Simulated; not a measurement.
**CClGeN (SMILES N#[C][Ge][Cl]): density, localisation and related maps**

```yaml
atoms:
  - { symbol: C, position_ang: [-0.0789, -1.0127, 0.3260] }
  - { symbol: Cl, position_ang: [0.4944, 1.4280, -1.4690] }
  - { symbol: Ge, position_ang: [1.4934, 0.1612, -0.0036] }
  - { symbol: N, position_ang: [-0.9172, -1.7679, 0.6092] }
```

Geometry: PBE0-D3(BJ)/def2-SVP.

Computed with an electronic-structure code, isolated molecule in a Gaussian basis; Kohn-Sham density functional theory, functional PBE0.

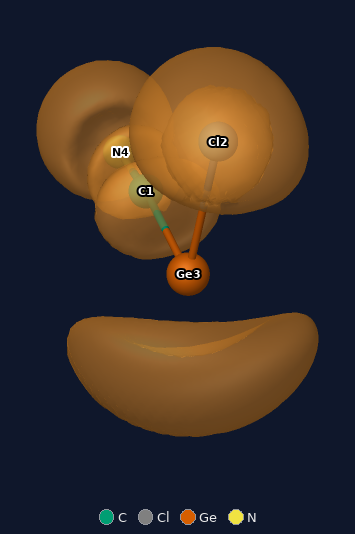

Figure 1. Isosurface of the electron localisation function at 0.8 (orange), seen at an oblique angle. Only the valence region is drawn (cores and ρ < 0.01 e/Å³ removed).

Q: Describe the localisation domains.

A: The surface consists of one region between bonded C–N atoms (shared pairs), one lobe of the valence shell of C pointing towards Ge (polar bonds), one lobe on Ge, pointing away from the bonds (lone pairs), one lobe on N, pointing away from the bonds (lone pairs) and one region wrapped around Cl (its valence shell). Profiles from the grid: C–N (1.16 Å): the ELF peaks at about 0.85 between the atoms (a multiple bond). C–Ge (1.99 Å): the ELF peaks at about 0.95 in the valence shell of C, 0.7 Å from its nucleus, and is about 0.65 at the midpoint.

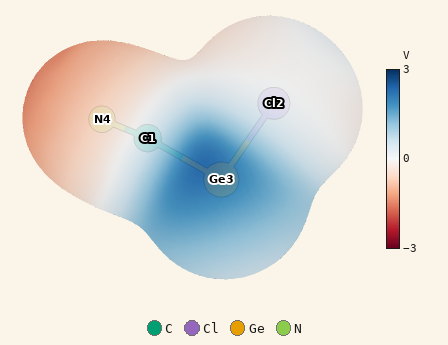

Figure 2. The electrostatic potential painted on the density surface at 0.001 e/bohr³, seen across its widest extent; the colour scale runs from red (negative) to blue (positive).

Q: Which sites attract a positive test charge, and which a negative one?

A: A positive charge is drawn to the negative regions and a negative charge to the positive ones. The most negative region (about −1.4 V) lies over N4, the most positive (about +2.3 V) over Ge3. N4 is a likely acceptor of a hydrogen bond.

Q: How polar is the molecule by this calculation?

A: Its dipole moment is 3.49 D.

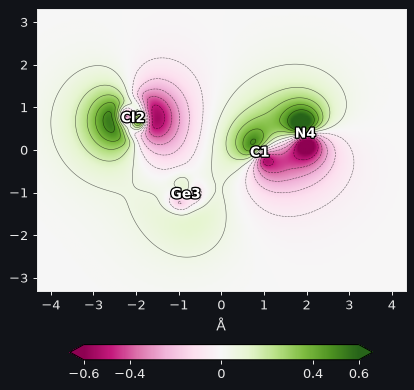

Figure 3. The HOMO−1 on the molecular plane (values in Å⁻³ᐟ²; the overall sign is arbitrary).

Q: Where does this orbital lie, and at what energy?

A: By Hirshfeld shares it lies mainly on Cl2 (about 45 %), N4 (about 30 %), C1 (about 20 %) and Ge3 (about 10 %); it is symmetric in the molecular plane (an in-plane orbital: σ, lone-pair or in-plane π type); largely a combination of lone pairs on Cl2 and N4. Its energy is −9.60 eV.

Cost: the run behind this (4 atoms in its input) took 4.2 s on one thread of Intel Xeon 6975P-C (Granite Rapids). The command was `dft run input.yaml --threads 1 --pin off --max-ram 2610MiB --events-out events.jsonl --progress --plain --runs-dir runs`. The host was shared with other jobs. The program was a development build.
